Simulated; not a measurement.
# CCSDT/STO-3G run of O3 (ozone)

What is the electronic atomisation energy of O3 (ozone) at CCSDT/STO-3G? 

The calculation is run with an electronic-structure code.

38 further runs of the same task are left out: 19 that didn't finish, 19 set aside as unsound or not needed.

### 1 The structure to begin with

O3: 3 atoms, total charge 0, spin state singlet. SMILES: `O=[O+][O-]`. The coordinates come from a PBE0-D4/def2-TZVP relaxation.

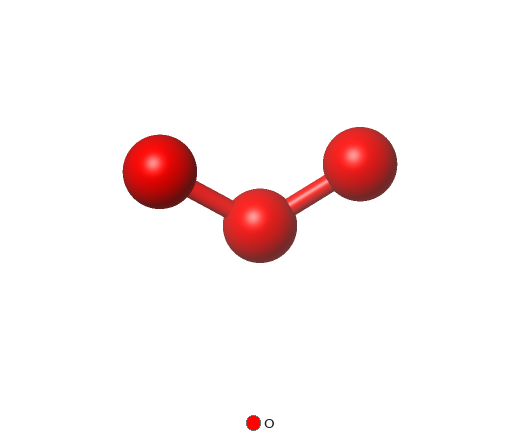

The structure, seen from a chosen angle (oxygen red).

### 2 The energy at CCSDT/STO-3G

molecule.yaml reads:

```yaml
crystal:
  periodic: [false, false, false]
  atoms:
    - {symbol: O, position_ang: [0.848700, -0.535900, 0.409500]}
    - {symbol: O, position_ang: [-0.228900, -0.317600, -0.159400]}
    - {symbol: O, position_ang: [-0.619800, 0.853500, -0.250100]}
basis:
  gaussian: {orbitals: STO-3G}
correlation: {method: ccsdt, frozen_orbitals: {O: 1}}
accuracy: high
scf: {omitted_lower_state_checks: [cluster_reference, increment]}
```

Started as:

```console
$ dft run molecule.yaml --threads 1 --pin off --max-ram 2610MiB --events-out events.jsonl --progress --plain --runs-dir runs
```

Output:

```text
Warning: RAYON_NUM_THREADS=1 ignored (pool sized by the plan → 1); use --threads N
Functional definition: HF
  name "HF"
  exchange = exact_x
  correlation = 0
these checks for a lower state are left out or cut short: cluster_reference, increment
252 factors; integrals over basis functions are off by at most 4.2e-8 eV
mean field evaluation 1: about -6016.0615 eV, gradient 4.5e1 eV
mean field evaluation 2: about -6016.2278 eV, gradient 4.5e1 eV
mean field evaluation 4: about -6021.3734 eV, gradient 1.5e0 eV
mean field evaluation 8: about -6021.3845 eV, gradient 3.0e-4 eV
mean field evaluation 16: about -6017.4204 eV, gradient 1.0e-1 eV
mean field -6021.38452854 eV, -221.2817999829 hartree, gradient 3.1e-8 eV, S^2 0.000000; 2 other end points of the search recorded, 0 dependent functions left out; unrestricted orbitals would lower it
3 core orbitals not correlated: weight in the atoms' cores, before any rotation towards them, 1.000 or more for the frozen orbitals, at most 0.000 for the correlated occupied ones
reference -6021.38452854 eV, -221.2817999829 hartree; 9, 9 occupied and 3, 3 virtual orbitals, 252 factors
second order -5.70250838 eV of doubles, -0.00000000 eV of singles
cycle   1  -5.49107032 eV  change   -9.0e-1 eV  update   1.0e-1
cycle   2  -5.96050036 eV  change   -4.7e-1 eV  update   6.0e-2
cycle   3  -6.38684082 eV  change   -4.3e-1 eV  update   4.2e-2
cycle   4  -6.64997242 eV  change   -2.6e-1 eV  update   2.1e-2
cycle   5  -6.61343840 eV  change    3.7e-2 eV  update   8.9e-3
cycle   6  -6.61946237 eV  change   -6.0e-3 eV  update   3.5e-3
cycle   7  -6.62305589 eV  change   -3.6e-3 eV  update   1.7e-3
cycle   8  -6.61753701 eV  change    5.5e-3 eV  update   7.0e-4
cycle   9  -6.62061005 eV  change   -3.1e-3 eV  update   3.8e-4
cycle  10  -6.62062925 eV  change   -1.9e-5 eV  update   2.3e-4
cycle  11  -6.61980275 eV  change    8.3e-4 eV  update   1.5e-4
cycle  12  -6.61979072 eV  change    1.2e-5 eV  update   1.1e-4
cycle  13  -6.62010188 eV  change   -3.1e-4 eV  update   7.4e-5
cycle  14  -6.62005371 eV  change    4.8e-5 eV  update   3.4e-5
cycle  15  -6.61998722 eV  change    6.6e-5 eV  update   1.9e-5
cycle  16  -6.61999165 eV  change   -4.4e-6 eV  update   8.4e-6
cycle  17  -6.61998903 eV  change    2.6e-6 eV  update   4.7e-6
cycle  18  -6.61999361 eV  change   -4.6e-6 eV  update   2.8e-6
cycle  19  -6.61999299 eV  change    6.2e-7 eV  update   1.3e-6
cycle  20  -6.61999022 eV  change    2.8e-6 eV  update   6.5e-7
cycle  21  -6.61999082 eV  change   -6.0e-7 eV  update   3.8e-7
cycle  22  -6.61999256 eV  change   -1.7e-6 eV  update   1.8e-7
cycle  23  -6.61999225 eV  change    3.1e-7 eV  update   9.4e-8
cycle  24  -6.61999225 eV  change    3.3e-9 eV  update   5.3e-8
cycle  25  -6.61999186 eV  change    3.9e-7 eV  update   1.1e-7
cycle  26  -6.61999184 eV  change    2.3e-8 eV  update   5.9e-8
cycle  27  -6.61999166 eV  change    1.8e-7 eV  update   5.1e-8
cycle  28  -6.61999152 eV  change    1.4e-7 eV  update   3.3e-8
cycle  29  -6.61999149 eV  change    3.4e-8 eV  update   1.9e-8
cycle  30  -6.61999148 eV  change    7.6e-9 eV  update   1.3e-8
cycle  31  -6.61999147 eV  change    1.3e-8 eV  update   8.5e-9
cycle  32  -6.61999146 eV  change    5.2e-9 eV  update   4.4e-9
cycle  33  -6.61999147 eV  change   -4.3e-9 eV  update   2.4e-9
cycle  34  -6.61999147 eV  change  -1.4e-10 eV  update  8.0e-10
WARN: these amplitudes may be one of several solutions (largest doubles amplitude 0.39, level shift 5.34 eV)
Total energy: -6028.00452001 eV, -221.5250801820 hartree
Checks for a lower state left out: cluster_reference, increment
```

Run time: 0.38 s. Hardware: 1 thread of Arm Neoverse V1, shared host.

### 3 The O atom

input.yaml reads:

```yaml
crystal:
  periodic: [false, false, false]
  atoms:
    - {symbol: O, position_ang: [0.000000, 0.000000, 0.000000]}
basis:
  gaussian: {orbitals: STO-3G}
magnetization: {spin_polarized: true, initial_magnetization: 2}
correlation: {method: ccsdt, frozen_orbitals: {O: 1}}
scf: {omitted_lower_state_checks: [cluster_reference, increment]}
accuracy: high
```

Run the same way, it converges to -73.80415 Eh (log not shown).

### 4 What came out

Level: CCSDT/STO-3G, 3 core orbitals frozen.

```
                                             quantity          value
                               molecule: total energy  -221.52508 Eh
molecule: correlation energy (3 core orbitals frozen)     -243.3 mEh
                              molecule: T1 diagnostic          0.026
                                 O atom: total energy   -73.80415 Eh
   O atom: correlation energy (1 core orbital frozen)        0.0 mEh
            O atom: ⟨S²⟩ of the reference determinant          2.000
                                O atom: T1 diagnostic          0.000
                        electronic atomisation energy       3.065 eV
```

**Reading.** Taking the molecule apart into free atoms costs 3.06 eV (296 kJ/mol), before zero-point energy and without spin-orbit coupling. In a minimal basis such a difference can be off by several eV, whatever the method. The T1 diagnostic (molecule) of 0.026 is above the customary mark for such species, so a single reference may not serve. The restricted solution (molecule) is unstable to spin breaking: an unrestricted one lies lower.
